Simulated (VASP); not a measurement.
**Run report: NaCl, single-point calculation**

The run: single-point calculation of NaCl (P1, 2 atoms in the cell). Method and program: DFT, plane waves, PAW, settings varied from a PBEsol run (VASP 6.6.1).

The structure was built on a prototype by a generator.

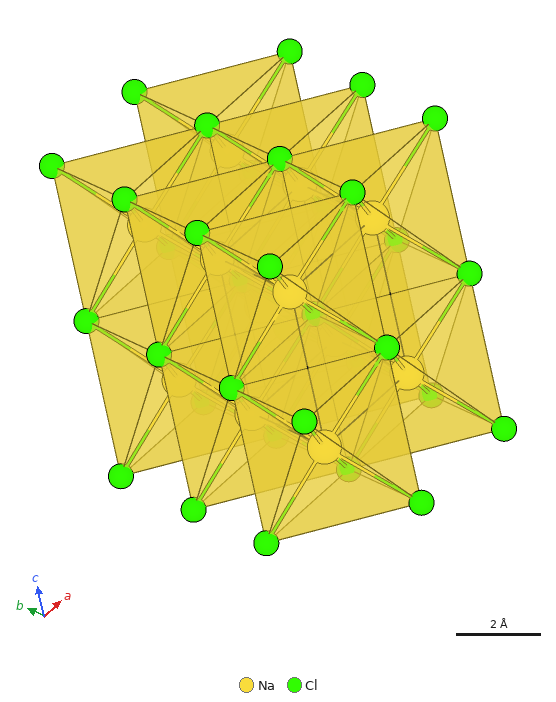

**Figure 1.** The input geometry (polyhedral view of the reduced cell, repeated 1 × 2 × 1, seen slightly off an axis; polyhedra are completed across the faces of the cell).

### INCAR
```
ENCUT = 520.000000
SIGMA = 0.020000
EDIFF = 1.00e-07
GGA = PS
PREC = Accurate
IBRION = -1
ISIF = 2
ISMEAR = -1
NBANDS = 14
NSW = 0
LASPH = .TRUE.
LCHARG = .FALSE.
LWAVE = .FALSE.
LREAL = .FALSE.
NELM = 81
ICHARG = 11
```

### KPOINTS
```
KPOINTS created by Atomic Simulation Environment
0
Gamma
6 6 6
0 0 0
```

### POSCAR
```
Na Cl
 1.0000000000000000
     0.0343000000000000    2.7231999999999998    2.7486000000000002
     2.7909000000000002   -0.0495000000000000    2.8325000000000000
     2.7538000000000000    2.7698999999999998   -0.0124000000000000
 Na  Cl
   1   1
Cartesian
  2.8412866300000004  2.6905359899999999  5.5684366500000007
  2.7871451999999999  2.6755720699999999  2.7498996600000001
```

Machine: 1 CPU thread, shared host.

Command:
```bash
mpirun -np 1 vasp_std
```

### Outcome

| quantity | value |
| --- | --- |
| outcome | refused by the program |
| space group (tolerance 0.01 Å) | P1 (1) |

### Diagnosis

Some settings of this run were drawn to be unusual or wrong (NELM = 81; ICHARG = 11). The program refused the input: “ERROR: charge density could not be read from file CHGCAR for ICHARG>10 ----> I REFUSE TO CONTINUE WITH THIS SICK JOB ... BYE!!! <----”

Cost: the VASP run behind this (2 atoms in its input) lasted 1.2 s of wall time on one MPI rank of Intel Xeon Platinum 8488C. The machine was shared, so the time is rough.
